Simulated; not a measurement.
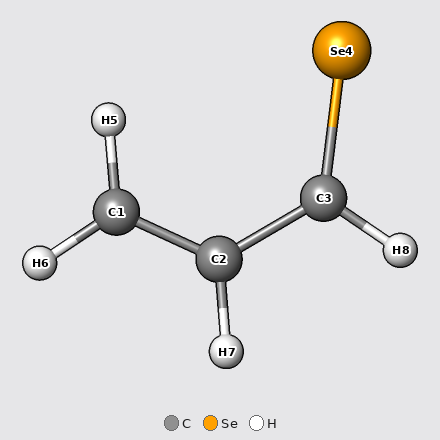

The system is C₃H₄Se, SMILES C=CC=[Se]; the picture shows the reference structure. 
- Coordinates scanned: (1) dihedral H5–C1–C2–C3; (2) dihedral C1–C2–C3–Se4.
- Nothing is relaxed (all other coordinates rigid).
- The scan uses a 12 × 12 grid; 74 points were computed and 70 follow by symmetry.
- Points are written as (first, second).
- Energies: eV, counted from the lowest grid point.
- Energies and slopes of some neighbouring points disagree (a jump in structure or state, or too coarse a mesh). The dihedral twists a double bond; near 90° a spin-restricted reference is unreliable.
- All numbers below come from RKS SPW92 (LDA)/def2-TZVP.

Its coordinates:

```yaml
atoms:
  - { symbol: C, position_ang: [-0.0585, 1.2371, 0.0927] }
  - { symbol: C, position_ang: [0.4105, 0.0150, 0.3703] }
  - { symbol: C, position_ang: [-0.0595, -1.2005, -0.2323] }
  - { symbol: Se, position_ang: [-1.3299, -1.3761, -1.4474] }
  - { symbol: H, position_ang: [-0.8622, 1.3546, -0.6459] }
  - { symbol: H, position_ang: [0.3398, 2.1278, 0.5849] }
  - { symbol: H, position_ang: [1.2146, -0.0958, 1.1101] }
  - { symbol: H, position_ang: [0.4373, -2.1191, 0.1117] }
```

Range: dihedral H5–C1–C2–C3 from −180 to 150°; dihedral C1–C2–C3–Se4 from −180 to 150°.

Q: What will the energy surface look like?

A: The lowest grid point is at (0°, −180°). Some other grid points that lie below all their computed neighbours, which need not make them true minima: (−180°, −180°) (0.0012 eV higher); (0°, 0°) (0.11 eV higher); (−180°, 0°) (0.11 eV higher). The highest grid point, (−90°, −90°), lies 4.24 eV above the lowest.

| dihedral C1–C2–C3–Se4 ↓, dihedral H5–C1–C2–C3 → | −180 | −150 | −120 | −90 | −60 | −30 | 0 | 30 | 60 | 90 | 120 | 150 |
| --- | --- | --- | --- | --- | --- | --- | --- | --- | --- | --- | --- | --- |
| 150 | 0.12 | 0.47 | 1.54 | 3.04 | 1.75 | 0.57 | 0.12 | 0.47 | 1.55 | 3.04 | 1.75 | 0.57 |
| 120 | 0.37 | 0.75 | 1.91 | 3.55 | 2.10 | 0.82 | 0.37 | 0.76 | 1.91 | 3.56 | 2.11 | 0.82 |
| 90 | 0.46 | 0.93 | 2.25 | 4.24 | 2.20 | 0.88 | 0.46 | 0.93 | 2.25 | 4.24 | 2.20 | 0.88 |
| 60 | 0.31 | 0.76 | 2.02 | 3.89 | 1.98 | 0.72 | 0.31 | 0.76 | 2.02 | 3.88 | 1.98 | 0.73 |
| 30 | 0.15 | 0.52 | 1.62 | 3.21 | 1.75 | 0.57 | 0.14 | 0.52 | 1.62 | 3.20 | 1.74 | 0.57 |
| 0 | 0.11 | 0.49 | 1.54 | 2.96 | 1.55 | 0.49 | 0.11 | 0.49 | 1.55 | 2.96 | 1.54 | 0.49 |
| −30 | 0.15 | 0.57 | 1.74 | 3.20 | 1.62 | 0.52 | 0.14 | 0.57 | 1.75 | 3.21 | 1.62 | 0.52 |
| −60 | 0.31 | 0.73 | 1.98 | 3.88 | 2.02 | 0.76 | 0.31 | 0.72 | 1.98 | 3.89 | 2.02 | 0.76 |
| −90 | 0.46 | 0.88 | 2.20 | 4.24 | 2.25 | 0.93 | 0.46 | 0.88 | 2.20 | 4.24 | 2.25 | 0.93 |
| −120 | 0.37 | 0.82 | 2.11 | 3.56 | 1.91 | 0.76 | 0.37 | 0.82 | 2.10 | 3.55 | 1.91 | 0.75 |
| −150 | 0.12 | 0.57 | 1.75 | 3.04 | 1.55 | 0.47 | 0.12 | 0.57 | 1.75 | 3.04 | 1.54 | 0.47 |
| −180 | 0.00 | 0.39 | 1.48 | 3.01 | 1.48 | 0.39 | 0.00 | 0.39 | 1.48 | 3.01 | 1.48 | 0.39 |

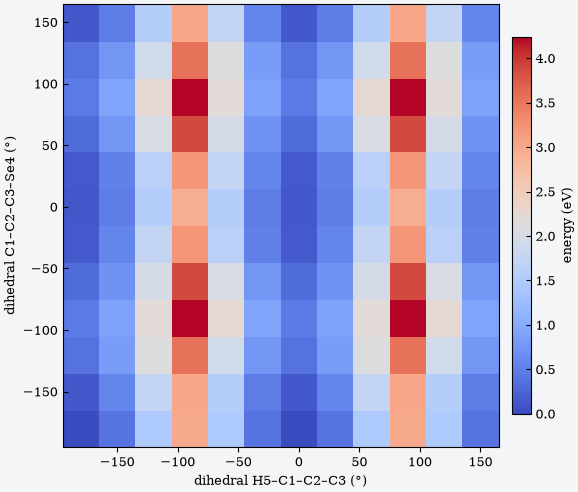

In the figure: one coloured cell a grid point.

Time for the 74 points that were run: 6 min on 1 thread of Arm Neoverse V2, on a shared host.
